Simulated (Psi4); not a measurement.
# Single-point calculation, with input and output: SnNH$_{4}$Cl (charge +1)

System: SnNH$_{4}$Cl, charge +1, multiplicity 2.
Method: MP2/def2-SVP, UHF (Psi4 1.11).

The run did not end well. The geometry is that of the parent species in another charge or spin state. The geometry comes from this level: PBE0-D4/def2-TZVP.

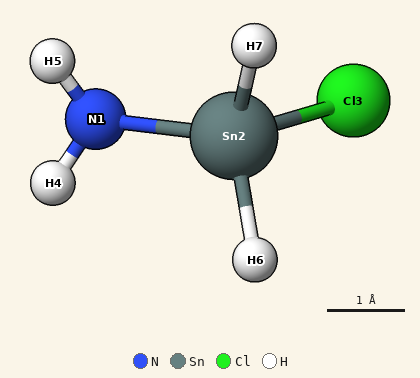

Figure 1. The structure as given in the input (ball-and-stick view, seen at a tilt; atoms are numbered from 1 in the order of the input). Sticks mark near contacts.

**Input file (job.py)**
```python
import psi4

psi4.set_memory('1600 MB')
psi4.set_num_threads(1)
psi4.set_output_file('run.log', False)

molecule = psi4.geometry("""
1 2
N     -0.972800    -0.020100    -0.835200
Sn     0.562300     0.041400     0.449100
Cl     0.846400    -2.133500     1.251000
H     -1.803500     0.485500    -0.566500
H     -0.756400     0.165200    -1.803000
H      0.172800     0.976800     1.814600
H      2.012400     0.416800    -0.355700
units angstrom
symmetry c1
""")

options = {'reference': 'uhf', 'puream': True, 'scf_type': 'cd', 'num_frozen_docc': 10, 'cholesky_tolerance': 0.001, 'maxiter': 100}
psi4.set_options(options)

energy_value = psi4.energy('mp2/def2-SVP')
print(f'total energy {energy_value:.8f} hartree = {energy_value * 27.211386:.5f} eV')
```

Machine: 1 thread of Intel Xeon (Granite Rapids), 16 GiB of memory available, shared host.

Run as:
```bash
python job.py
```

**The program's output**
```
h
    h
    h

    -----------------------------------------------------------------------

    Memory:     1.5 GiB
    Threads:    1
                ecpint, einsums, f̶o̶r̶t̶e̶, gauxc, gcp, g̶d̶m̶a̶, geometric, g̶p̶u̶_̶d̶f̶c̶c̶,
                i̶n̶t̶e̶g̶r̶a̶t̶o̶r̶x̶x̶, i̶p̶i̶, libefp, m̶d̶i̶, m̶p̶2̶d̶, m̶r̶c̶c̶, ooo,
                o̶p̶e̶n̶f̶e̶r̶m̶i̶o̶n̶p̶s̶i̶4̶, pcmsolver, p̶s̶i̶4̶f̶o̶c̶k̶c̶i̶, p̶s̶i̶x̶a̶s̶,
                p̶y̶e̶i̶n̶s̶u̶m̶s̶, r̶e̶s̶p̶, s̶i̶m̶i̶n̶t̶, s̶n̶s̶m̶p̶2̶,
                v̶2̶r̶d̶m̶_̶c̶a̶s̶s̶c̶f̶

   => Loading Basis Set <=

    Name: DEF2-SVP
    Role: ORBITAL
    Keyword: BASIS

    !!!  WARNING: ECP capability is in beta. Please check occupations closely.  !!!

         ---------------------------------------------------------
                                   SCF
                              UHF Reference
                        1 Threads,   1525 MiB Core
         ---------------------------------------------------------

  ==> Geometry <==

    Molecular point group: c1
    Full point group: C1

    Geometry (in Angstrom), charge = 1, multiplicity = 2:

       Center              X                  Y                   Z               Mass
    ------------   -----------------  -----------------  -----------------  -----------------
         N           -1.452940058077     0.372387741616    -1.326688447404    14.003074004430
         SN           0.082159941923     0.433887741616    -0.042388447404   119.902201630000
         CL           0.366259941923    -1.741012258384     0.759511552596    34.968852682000
         H           -2.283640058077     0.877987741616    -1.057988447404     1.007825032230
         H           -1.236540058077     0.557687741616    -2.294488447404     1.007825032230
         H           -0.307340058077     1.369287741616     1.323111552596     1.007825032230
         H            1.532259941923     0.809287741616    -0.847188447404     1.007825032230

  Running in c1 symmetry.

  Rotational constants: A =      0.30623  B =      0.09212  C =      0.07432 [cm^-1]
  Rotational constants: A =   9180.52776  B =   2761.82448  C =   2228.17106 [MHz]
  Nuclear repulsion =  186.923705781262044

  Charge       = 1
  Multiplicity = 2
  Electrons    = 49
  Nalpha       = 25
  Nbeta        = 24

  ==> Algorithm <==

  SCF Algorithm Type is CD.
  DIIS enabled.
  MOM disabled.
  Fractional occupation disabled.
  Guess Type is SAD.
  Energy threshold   = 1.00e-08
  Density threshold  = 1.00e-08
  Integral threshold = 1.00e-12

  ==> Primary Basis <==

  Basis Set: DEF2-SVP
    Blend: DEF2-SVP
    Number of shells: 36
    Number of basis functions: 78
    Number of Cartesian functions: 82
    Spherical Harmonics?: true
    Max angular momentum: 2

  Core potential: DEF2-SVP
    Number of shells: 4
    Number of ECP primitives: 18
    Number of ECP core electrons: 28
    Max angular momentum: 3

  ==> Integral Setup <==

  ==> CDJK: Cholesky-decomposed J/K Matrices <==

    J tasked:                     Yes
    K tasked:                     Yes
    wK tasked:                     No
    Integrals threads:              1
    Memory [MiB]:                1144
    Algorithm:                   Core
    Integral Cache:              NONE
    Schwarz Cutoff:             1E-12
    Cholesky tolerance:      1.00E-03
    No. Cholesky vectors:         261

  Minimum eigenvalue in the overlap matrix is 2.1015194673E-02.
  Reciprocal condition number of the overlap matrix is 4.5552784424E-03.
    Using symmetric orthogonalization.

  ==> Pre-Iterations <==

  SCF Guess: Superposition of Atomic Densities via on-the-fly atomic UHF (no occupation information).

   -------------------------
    Irrep   Nso     Nmo
   -------------------------
     A         78      78
   -------------------------
    Total      78      78
   -------------------------

  ==> Iterations <==

                        Total Energy        Delta E     RMS |[F,P]|

   @UHF iter SAD:  -727.32047232564844   -7.27320e+02   0.00000e+00
   @UHF iter   1:  -728.89915322780030   -1.57868e+00   6.40906e-03 DIIS/ADIIS
   @UHF iter   2:  -728.99471256684262   -9.55593e-02   4.37940e-03 DIIS/ADIIS
   @UHF iter   3:  -729.05100194903400   -5.62894e-02   6.98200e-04 DIIS/ADIIS
   @UHF iter   4:  -729.05859801783413   -7.59607e-03   4.55310e-04 DIIS/ADIIS
   @UHF iter   5:  -729.06576204497264   -7.16403e-03   4.74419e-04 DIIS/ADIIS
   @UHF iter   6:  -729.06629907614399   -5.37031e-04   4.73091e-04 DIIS/ADIIS
   @UHF iter   7:  -729.07114265316227   -4.84358e-03   4.94104e-04 DIIS/ADIIS
   @UHF iter   8:  -729.05671303356337    1.44296e-02   3.95823e-04 DIIS/ADIIS
   @UHF iter   9:  -729.03659739241550    2.01156e-02   1.15633e-03 DIIS/ADIIS
[... 81 lines of further cycles ...]
   @UHF iter  91:  -729.03770823807884    6.89041e-03   7.15289e-04 DIIS/ADIIS
   @UHF iter  92:  -729.04887680720867   -1.11686e-02   3.69305e-04 DIIS/ADIIS
   @UHF iter  93:  -729.04939336370410   -5.16556e-04   3.45147e-04 DIIS/ADIIS
   @UHF iter  94:  -729.04676917287225    2.62419e-03   3.79472e-04 DIIS/ADIIS
   @UHF iter  95:  -729.04619459348396    5.74579e-04   3.81721e-04 DIIS/ADIIS
   @UHF iter  96:  -729.04752352392268   -1.32893e-03   3.65789e-04 DIIS/ADIIS
   @UHF iter  97:  -729.05022903518045   -2.70551e-03   3.74409e-04 DIIS/ADIIS
   @UHF iter  98:  -729.05189442452479   -1.66539e-03   3.64925e-04 DIIS/ADIIS
   @UHF iter  99:  -729.05300281971302   -1.10840e-03   3.39686e-04 DIIS/ADIIS
   @UHF iter 100:  -729.05308627433431   -8.34546e-05   3.35442e-04 DIIS/ADIIS

PsiException: Could not converge SCF iterations in 100 iterations.

  Failed to converge.
```

**Standard output**
```
psi4.driver.p4util.exceptions.SCFConvergenceError: Could not converge SCF iterations in 100 iterations.
```

**Outcome**

```json
{"quantity": "outcome", "value": "not converged"}
{"quantity": "wall time", "value": "4.8 s"}
{"quantity": "peak memory", "value": "0.2 GiB"}
```

The run did not converge: “psi4.driver.p4util.exceptions.SCFConvergenceError: Could not converge SCF iterations in 100 iterations.” Its last values are not results.
